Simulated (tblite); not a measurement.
# C3H5N (SMILES C=CN=C): GFN1-xTB

What is the electronic atomisation energy of C3H5N at GFN1-xTB? 

Program for the calculation: tblite 0.8.0.

15 further runs of the same task are left out: 15 set aside as unsound or not needed.

### 1 The molecule

C3H5N: 9 atoms, total charge 0, spin state singlet. SMILES: `C=CN=C`. Geometry: optimised at GFN1-xTB. This is one conformer, not always the lowest.

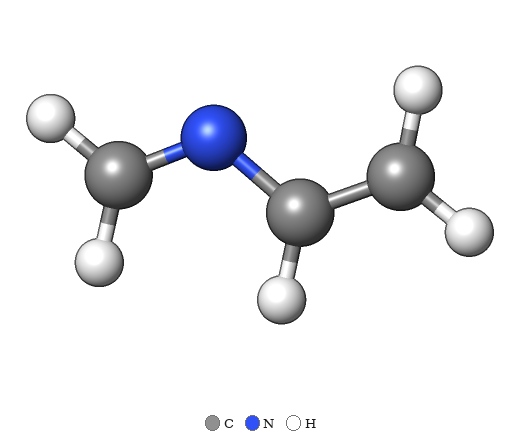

The structure, seen from a chosen angle (carbon grey, nitrogen blue, hydrogen white).

### 2 Vibrational wavenumbers at GFN1-xTB

start.xyz

```xyz
9
start geometry
C     -0.282536     1.490779    -0.847826
C      0.151751     0.304202    -0.438014
N     -0.400218    -0.287446     0.704126
C      0.050280    -1.414456     1.073703
H      0.121985     1.975544    -1.724409
H     -1.061225     2.019576    -0.315737
H      0.937595    -0.241227    -0.964722
H     -0.364693    -1.887773     1.955381
H      0.847060    -1.959188     0.557499
```

xtb_job.py

```python
# GFN1-xTB harmonic vibrations
import json
import numpy as np
from tblite.interface import Calculator
from tblite.interface import symbols_to_numbers
from ase.data import atomic_masses

symbols = list(map(str, np.loadtxt("start.xyz", skiprows=2, usecols=0, dtype=str, ndmin=1)))
numbers = np.array(symbols_to_numbers(symbols))
positions = np.loadtxt("start.xyz", skiprows=2, usecols=(1, 2, 3), ndmin=2) / 0.52917721

xtb = Calculator("GFN1-xTB", numbers, positions, charge=0, uhf=0)
xtb.set("verbosity", 0)
xtb.set("accuracy", 0.01)
wfn = xtb.singlepoint()
h = 0.005  # bohr
n = positions.size
H, D = np.zeros((n, n)), np.zeros((n, 3))
for a in range(n):
    g, d = [], []
    for sign in (1, -1):
        x = positions.ravel().copy()
        x[a] += sign * h
        xtb.update(x.reshape(-1, 3))
        y = xtb.singlepoint()
        g.append(y.get('gradient').ravel())
        d.append(y.get('dipole'))
    H[a], D[a] = (g[0] - g[1]) / (2 * h), (d[0] - d[1]) / (2 * h)
mass = np.repeat(atomic_masses[numbers], 3)
H = (H + H.T) / 2 / np.sqrt(np.outer(mass, mass))
# project out translations and rotations
com = positions - atomic_masses[numbers] @ positions / atomic_masses[numbers].sum()
T = [np.tile(v, len(numbers)) for v in np.eye(3)] + [np.cross(com, v).ravel() for v in np.eye(3)]
U, sv, _ = np.linalg.svd((np.array(T) * np.sqrt(mass)).T)
Q = U[:, (sv > 1e-3 * sv.max()).sum():]
w, V = np.linalg.eigh(Q.T @ H @ Q)
freq = np.sign(w) * np.sqrt(np.abs(w)) * 5140.487
inten = (((Q @ V).T / np.sqrt(mass)) @ D) ** 2
inten = inten.sum(axis=1) * 974.88
print(f"E = {wfn.get('energy'):.8f} Eh, max gradient {np.abs(wfn.get('gradient')).max():.2e} Eh/bohr")
print("mode   frequency/cm^-1   IR/(km/mol)")
for i, (v, s) in enumerate(zip(freq, inten), 1):
    print(f"{i:4d} {v:14.2f} {s:14.3f}")
zpe = freq[freq > 0].sum() / 2 / 219474.63
print(f"imaginary modes: {(freq < -10).sum()}, zero-point energy {zpe:.6f} Eh = {zpe * 27.211386:.4f} eV")
out = {k: np.asarray(wfn.get(k)).tolist() for k in ("energy", "gradient", "charges", "dipole", "orbital-energies", "orbital-occupations")}
out.update(symbols=symbols, positions=(positions * 0.529177210903).tolist(), frequencies=freq.tolist(), intensities=inten.tolist(), zpe=zpe)
json.dump(out, open("results.json", "w"))
```

Started as:

```bash
$ python xtb_job.py
```

Log:

```text
E = -12.15223469 Eh, max gradient 2.53e-05 Eh/bohr
mode   frequency/cm^-1   IR/(km/mol)
   1          88.21         10.035
   2         307.29          3.241
   3         508.88          0.256
   4         517.57          2.642
   5         778.87          3.071
   6         862.31         20.407
   7         902.29          0.598
   8         927.64          7.536
   9         978.87         17.899
  10        1067.80          4.180
  11        1215.75         31.724
  12        1273.61          0.966
  13        1369.39          6.205
  14        1418.06          2.005
  15        1645.92         18.161
  16        1681.80          3.850
  17        2959.77         42.806
  18        3003.50         38.265
  19        3117.37         12.894
  20        3119.79          3.017
  21        3172.10         10.787
imaginary modes: 0, zero-point energy 0.070434 Eh = 1.9166 eV
```

Run time: 0.64 s. Hardware: 1 thread of Intel Xeon at 2.70GHz, shared host.

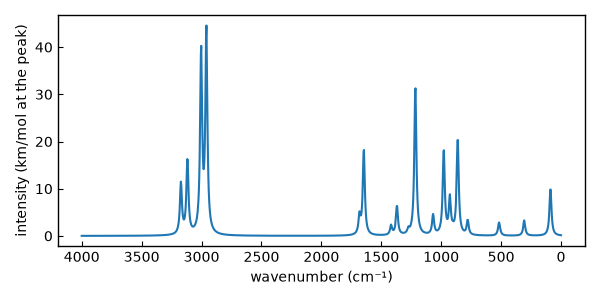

Harmonic infrared spectrum, unscaled, lines broadened by 10 cm⁻¹.

### 3 The C atom: the energy at GFN1-xTB

run.py

```python
import json
import numpy as np
from tblite.interface import Calculator

symbols = ["C"]
numbers = np.array([6])
positions = np.array([  # bohr
    [0.000000, 0.000000, 0.000000],
])

calc = Calculator("GFN1-xTB", numbers, positions, charge=0, uhf=2)
calc.set("accuracy", 0.1)
calc.add("spin-polarization", 1.0)
result = calc.singlepoint()

print(f"total energy: {result.get('energy') * 2625.4996:.8f} kJ/mol")
eps = np.atleast_2d(result.get("orbital-energies")) * 27.211386
occ = np.atleast_2d(result.get("orbital-occupations"))
filled = occ.sum(axis=0) if eps.shape[0] == 1 else occ[0]
homo = np.nonzero(filled > 0.5)[0].max()
print(f"HOMO {eps[0, homo]:.4f} eV")
if homo + 1 < eps.shape[1]:
    print(f"LUMO {eps[0, homo + 1]:.4f} eV, gap {eps[0, homo + 1] - eps[0, homo]:.4f} eV")
mu = result.get("dipole") * 2.541746
print(f"Dipole moment: {np.linalg.norm(mu):.4f} D, components " + " ".join(f"{c:.4f}" for c in mu))
q = result.get("charges")
print("Charges:", " ".join(f"{s}{i + 1}={c:+.4f}" for i, (s, c) in enumerate(zip(symbols, q))))
out = {k: np.asarray(result.get(k)).tolist() for k in ("energy", "gradient", "charges", "dipole", "orbital-energies", "orbital-occupations")}
out.update(symbols=symbols, positions=(positions * 0.529177210903).tolist())
json.dump(out, open("results.json", "w"))
```

Run the same way, it converges to -1.78467 Eh (log not shown).

### 4 The H atom: the energy at GFN1-xTB

xtb_job.py

```python
"""GFN1-xTB single point"""
import json
import numpy as np
from tblite.interface import Calculator

symbols = ["H"]
numbers = np.array([1])
positions = np.array([  # bohr
    [0.000000, 0.000000, 0.000000],
])

tb = Calculator("GFN1-xTB", numbers, positions, charge=0, uhf=1)
tb.set("accuracy", 0.1)
tb.add("spin-polarization", 1.0)
res = tb.singlepoint()

print(f"E(total): {res.get('energy'):.8f} Eh")
eps = np.atleast_2d(res.get("orbital-energies")) * 27.211386
occ = np.atleast_2d(res.get("orbital-occupations"))
filled = occ.sum(axis=0) if eps.shape[0] == 1 else occ[0]
homo = np.nonzero(filled > 0.5)[0].max()
print(f"HOMO {eps[0, homo]:.4f} eV")
if homo + 1 < eps.shape[1]:
    print(f"LUMO {eps[0, homo + 1]:.4f} eV, gap {eps[0, homo + 1] - eps[0, homo]:.4f} eV")
mu = res.get("dipole") * 2.541746
print(f"dipole: {np.linalg.norm(mu):.4f} D, components " + " ".join(f"{c:.4f}" for c in mu))
q = res.get("charges")
print("Charges:", " ".join(f"{s}{i + 1}={c:+.4f}" for i, (s, c) in enumerate(zip(symbols, q))))
out = {k: np.asarray(res.get(k)).tolist() for k in ("energy", "gradient", "charges", "dipole", "orbital-energies", "orbital-occupations")}
out.update(symbols=symbols, positions=(positions * 0.529177210903).tolist())
json.dump(out, open("results.json", "w"))
```

Run the same way, it converges to -0.43724 Eh (log not shown).

### 5 The N atom: a single-point energy at GFN1-xTB

run.py

```python
import json
import numpy as np
from ase import Atom, Atoms
from tblite.ase import TBLite
from ase.units import kJ, mol as mol_
from ase.units import Debye

system = Atoms([
    Atom("N", (0.000000, 0.000000, 0.000000)),
])
start = system.get_positions()

system.calc = TBLite(
    method="GFN1-xTB",
    multiplicity=4,
    accuracy=0.1,
    spin_polarization=1.0,
)
print(f"E: {system.get_potential_energy() / (kJ / mol_):.6f} kJ/mol")
print(f"Dipole: {np.linalg.norm(system.get_dipole_moment()) / Debye:.4f} D")
for a, q in zip(system, system.get_charges()):
    print(f"{a.symbol}{a.index + 1} {q:+.4f}")
json.dump(dict(energy=system.get_potential_energy(), forces=system.get_forces().tolist(), dipole=system.get_dipole_moment().tolist(), charges=system.get_charges().tolist(),
               symbols=system.get_chemical_symbols(), start=start.tolist(), final=system.positions.tolist()), open("results.json", "w"))
```

Started as:

```bash
$ python run.py
```

Log:

```text
------------------------------------------------------------
  cycle        total energy    energy error   density error
------------------------------------------------------------
      1     -3.009782917047  -3.0097829E+00   1.5000000E+00
      2     -3.009782917047   0.0000000E+00   9.0000000E-01
      3     -3.009782917047   0.0000000E+00   5.3994601E-05
      4     -3.009782917047   0.0000000E+00   3.7791992E-13
------------------------------------------------------------

 total:                                   0.001 sec
E: -7902.183961 kJ/mol
Dipole: 0.0000 D
N1 +0.0000
```

Wall time 0.21 s (1 thread of Intel Xeon at 2.70GHz, shared host).

### 6 Results

Level: GFN1-xTB.

| quantity | value |
| --- | --- |
| molecule: total energy | -12.15223 Eh |
| molecule: dipole moment | 1.87 D |
| molecule: HOMO energy | -11.47 eV |
| molecule: LUMO energy | -8.02 eV |
| molecule: HOMO–LUMO gap | 3.45 eV |
| molecule: largest force on an atom | 0.002 eV/Å |
| molecule: lowest harmonic wavenumber | 88 cm⁻¹ |
| molecule: highest harmonic wavenumber | 3172 cm⁻¹ |
| molecule: zero-point energy | 184.9 kJ/mol |
| C atom: total energy | -1.78467 Eh |
| C atom: dipole moment | 0.00 D |
| C atom: HOMO energy (as the program lists it) | -11.29 eV |
| C atom: largest force on an atom | 0.000 eV/Å |
| H atom: total energy | -0.43724 Eh |
| H atom: dipole moment | 0.00 D |
| H atom: HOMO energy (as the program lists it) | -12.87 eV |
| H atom: largest force on an atom | 0.000 eV/Å |
| N atom: total energy | -3.00978 Eh |
| N atom: dipole moment | 0.00 D |
| N atom: largest force on an atom | 0.000 eV/Å |
| electronic atomisation energy | 43.599 eV |

**Reading.** Taking the molecule apart into free atoms costs 43.60 eV (1005 kcal/mol), before zero-point energy and without spin-orbit coupling. Tight-binding and semi-empirical models aren't fitted to free atoms, so this value can be far from the true one. All 21 modes (molecule) are real, so the shape is a minimum at this level. Mulliken charges (molecule) run from -0.31 on N3 to +0.14 on C4.
